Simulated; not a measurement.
```sh
dft run in.yaml --threads 2 --pin off --events-out ev --progress --plain --max-ram 4352MiB
```

```yaml
crystal:
  periodic: [false, false, false]
  atoms:
    - {symbol: Si, position_ang: [0.582667, 1.307657, 0.034563]}
    - {symbol: C, position_ang: [0.310109, -0.364127, -0.382700]}
    - {symbol: Cl, position_ang: [1.468665, -2.500995, -2.382985]}
    - {symbol: Cl, position_ang: [0.514592, -1.877866, -0.587523]}
    - {symbol: H, position_ang: [-0.755358, 1.742888, -0.503733]}
basis:
  gaussian: {orbitals: def2-TZVPP}
total_charge: 1
hamiltonian: {xc: pbe, dispersion: d4}
```

Describe the molecule in this file.

Formula CHCl2Si(+). The point group is C1. Coordination, clear cases only: 1 Si bent; 1 Cl bent.

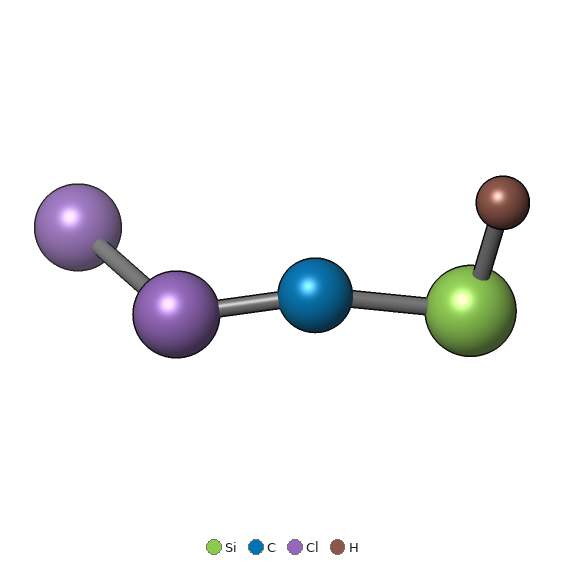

The PBE-D4/def2-TZVPP run behind this (5 atoms in its input) needed 1.6 s of wall time on 2 threads of Arm Neoverse V2. The host was shared, so the time is rough. The program was a development build.
